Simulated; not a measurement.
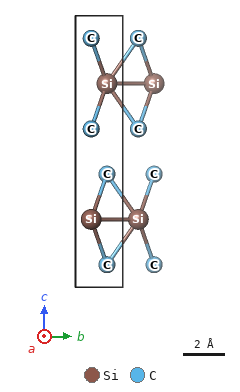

Starting structure of a crystal of SiC2 (a generated structure, set up in P6_3/mmc) (coarse preliminary run). The picture is a ball-and-stick view of the cell of the calculation, repeated 1 × 2 × 1 with one cell outlined, seen along the a axis.

Theory: DFT PBE, scalar-relativistic, plane waves, PAW.

Input file:
```yaml
crystal:
  lattice:
    - [2.66343029, 0.0, 0.0]
    - [-1.33171514, 2.30659829, 0.0]
    - [0.0, 0.0, 13.29031146]
  atoms:
    - { symbol: Si, position: [0.33333333, 0.66666667, 0.75] }
    - { symbol: Si, position: [0.66666667, 0.33333333, 0.25] }
    - { symbol: C, position: [0.33333333, 0.66666667, 0.08333333] }
    - { symbol: C, position: [0.33333333, 0.66666667, 0.41666667] }
    - { symbol: C, position: [0.66666667, 0.33333333, 0.58333333] }
    - { symbol: C, position: [0.66666667, 0.33333333, 0.91666667] }
basis:
  ecutwfc: 420
kpoints:
  mp_grid: { grid: [6, 6, 2] }
hamiltonian:
  xc: pbe
scf:
  occupations: { method: gaussian, width: 0.1 }
  lower_state_search: "off"
output:
  forces: true
  stress: true
  eigenvalues: true
relax:
  adjacent_minimum: "off"
  f_tol: 0.04
  max_steps: 70
  cell: { stress_tol: 0.4 }
```

Run as
```bash
dft run input.yaml --threads 1 --pin off --max-ram 2560MiB --backend cpu --events-out ev --progress --plain --runs-dir out
```

**Predict the outcome.**

The largest moves relative to the cell, 0.96 Å, are those of C3, C4, C5 and C6. C4 goes along +c. Si stays in place. The drawn cell changes as follows: a = b 2.663 → 2.561 Å (−3.9 %), c 13.290 → 8.918 Å (−32.9 %); the volume changes by −38.0 %. Among the contacts that change: Si1–C3 4.430 → 2.017 Å, C3–C6 2.696 → 1.538 Å, Si1–C5 2.696 → 2.855 Å, Si1–Si1 2.663 → 2.561 Å. New near contacts form: C3–C6 (2.70 → 1.54 Å), C4–C5 (2.70 → 1.54 Å), Si1–C3 (4.43 → 2.02 Å), Si1–C4 (4.43 → 2.02 Å). The space group stays P6_3/mmc (No. 194). Over 18 accepted moves (20 points after the start) the energy falls by 3270 meV per atom. The largest force component goes from 0.29 to 0.003 eV/Å. The pressure goes from −21.05 to −0.26 GPa. The line search rejected the trial step at point 16 of the run, counted from 0. The SCF was repeated once at an unchanged geometry on a basis and grid sized afresh for the cell, which shifted the energy by 2.1 meV per atom at most. Cost: 17 s on 1 thread of Intel(R) Xeon(R) 6975P-C (Granite Rapids) (shared host), peak memory 0.36 GiB.

Step by step:

```tsv
step	E − E(0), meV/atom	largest force component, eV/Å	pressure, GPa	volume, Å³/atom	note
0	0.00	0.2875	-21.05	13.608	
1	-198.96	0.6308	-19.78	12.278	
2	-388.15	1.1567	-17.07	11.125	
3	-582.50	1.8284	-13.65	10.125	
4	-775.22	2.2488	-5.68	9.228	
5	-1204.04	7.9030	5.84	8.368	
6	-2040.78	7.2062	16.22	7.868	
7	-2595.15	3.2656	24.44	7.857	
8	-2826.89	1.8548	-4.70	9.006	
9	-3005.23	1.9203	8.68	8.934	
10	-3179.55	0.7826	3.71	9.444	
11	-3197.24	0.0515	-3.92	9.553	
12	-3207.81	0.0553	-4.59	9.386	
13	-3231.35	0.1143	1.49	8.714	
14	-3266.89	0.0094	6.99	8.239	
15	-3269.53	0.0881	-0.10	8.431	
16	-3257.99	0.3622	-6.48	8.732	rejected
17	-3271.21	0.2242	-0.13	8.436	
18	-3271.48	0.1013	-0.06	8.447	
19	-3271.60	0.0013	0.00	8.439	
20	-3269.52	0.0030	-0.26	8.439	same geometry, new basis
```

The structure at the end:

```xyz
6
Lattice="2.5605 0.0000 0.0000 -1.2803 2.2175 0.0000 0.0000 0.0000 8.9183" Properties=species:S:1:pos:R:3 pbc="T T T"
Si    0.0000    1.4783    6.6888
Si    1.2803    0.7392    2.2296
C     0.0000    1.4783    8.7053
C     0.0000    1.4783    4.6722
C     1.2803    0.7392    4.2461
C     1.2803    0.7392    0.2130
```

After the run, drawn alike:

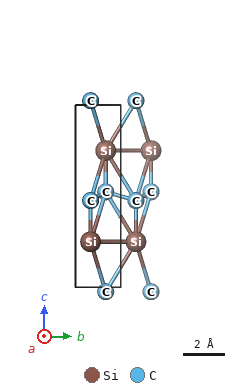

Limits of the set-up: the k-point mesh may be coarse for a cell with partly filled bands.
